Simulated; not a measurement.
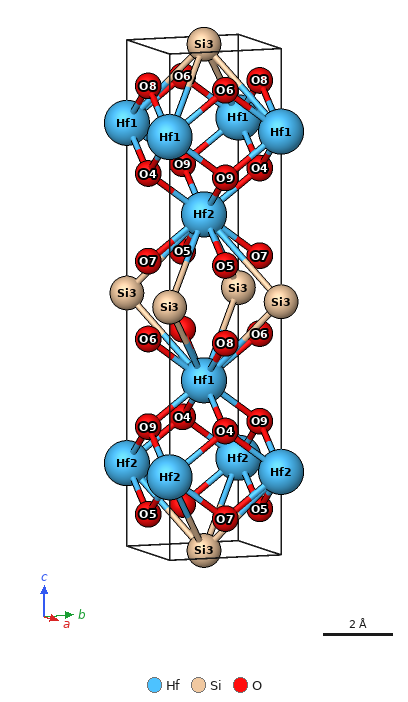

Fig. 1: The input geometry (ball-and-stick view of the cell 2 times as large as that of the calculation, set on its symmetry axes, seen slightly off an axis; atoms are numbered from 1 in the order of the input).

# Single-point calculation of Hf₂SiO₆

System: Hf₂SiO₆ (9 atoms in the cell).
Method: DFT, lda+u, plane waves, PAW.

The structure was made by a generator, so it may or may not be a known phase.

**Input file**
```yaml
crystal:
  lattice:
    - [-1.7493322947, 1.7493322947, 7.4793812732]
    - [1.7493322947, -1.7493322947, 7.4793812732]
    - [1.7493322947, 1.7493322947, -7.4793812732]
  atoms:
    - { symbol: Hf, position: [0.8361168631, 0.8361168631, 0.0] }
    - { symbol: Hf, position: [0.1638831369, 0.1638831369, 0.0] }
    - { symbol: Si, position: [0.5, 0.5, 0.0] }
    - { symbol: O, position: [0.75, 0.25, 0.5] }
    - { symbol: O, position: [0.0769089799, 0.5769089799, 0.5] }
    - { symbol: O, position: [0.4230910201, 0.9230910201, 0.5] }
    - { symbol: O, position: [0.5769089799, 0.0769089799, 0.5] }
    - { symbol: O, position: [0.9230910201, 0.4230910201, 0.5] }
    - { symbol: O, position: [0.25, 0.75, 0.5] }
basis:
  ecutwfc: 420
kpoints:
  mp_grid: { grid: [14, 14, 14] }
hamiltonian:
  xc: lda+u
scf:
  occupations: { method: gaussian, width: 0.02 }
  max_iter: 75
output:
  forces: true
  eigenvalues: true
  stress: true
```

Run on 1 thread of Arm Neoverse N1, 54 GiB of memory available, shared host.

Command:
```bash
dft run input.yaml --threads 1 --pin off --max-ram 2560MiB --backend cpu --events-out ev --progress --plain --runs-dir out
```

**The program's output**
```
Error: YAML parse error: error: line 21 column 7: hamiltonian.xc: unknown variant `lda+u`, expected one of `lda`, `lda-pw`, `pw92`, `pbe`, `pbesol`, `rpbe`, `revpbe`, `blyp`, `pbe0`, `revpbe0`, `b3lyp`, `b3lyp5`, `hse06`, `wpbeh`, `hiss`, `lc_wpbe`, `cam_b3lyp`, `hf`, `r2scan`, `r2scanh`, `r2scan0`, `r2scan50`
  --> <input>:21:7
   |
19 |   mp_grid: { grid: [14, 14, 14] }
20 | hamiltonian:
21 |   xc: lda+u
   |       ^ hamiltonian.xc: unknown variant `lda+u`, expected one of `lda`, `lda-pw`, `pw92`, `pbe`, `pbesol`, `rpbe`, `revpbe`, `blyp`, `pbe0`, `revpbe0`, `b3lyp`, `b3lyp5`, `hse06`, `wpbeh`, `hiss`, `lc_wpbe`, `cam_b3lyp`, `hf`, `r2scan`, `r2scanh`, `r2scan0`, `r2scan50`
22 | scf:
23 |   occupations: { method: gaussian, width: 0.02 }
   |
```

**Outcome**

| quantity | value |
| --- | --- |
| outcome | refused by the program |
| space group (tolerance 0.01 Å) | I4/mmm (139) |

**Diagnosis**

This input holds a deliberate fault: an unknown functional (`hamiltonian.xc`). The program refused the input: “YAML parse error: error: line 21 column 7: hamiltonian.xc: unknown variant `lda+u`, expected one of `lda`, `lda-pw`, `pw92`, `pbe`, `pbesol`, `rpbe`, `revpbe`, `blyp`, `pbe0`, `revpbe0`, `b3lyp`, `b3lyp5`, `hse06`, `wpbeh`, `hiss`, `lc_wpbe`, `cam_b3lyp`, `hf`, `r2scan`, `r2scanh`, `r2scan0`, `r2scan50` --> …”

Run time: the run behind this (9 atoms in its input) lasted 0.04 s of wall time on one thread of Arm Neoverse N1. The machine was shared, so the time is rough. The program was a development build.
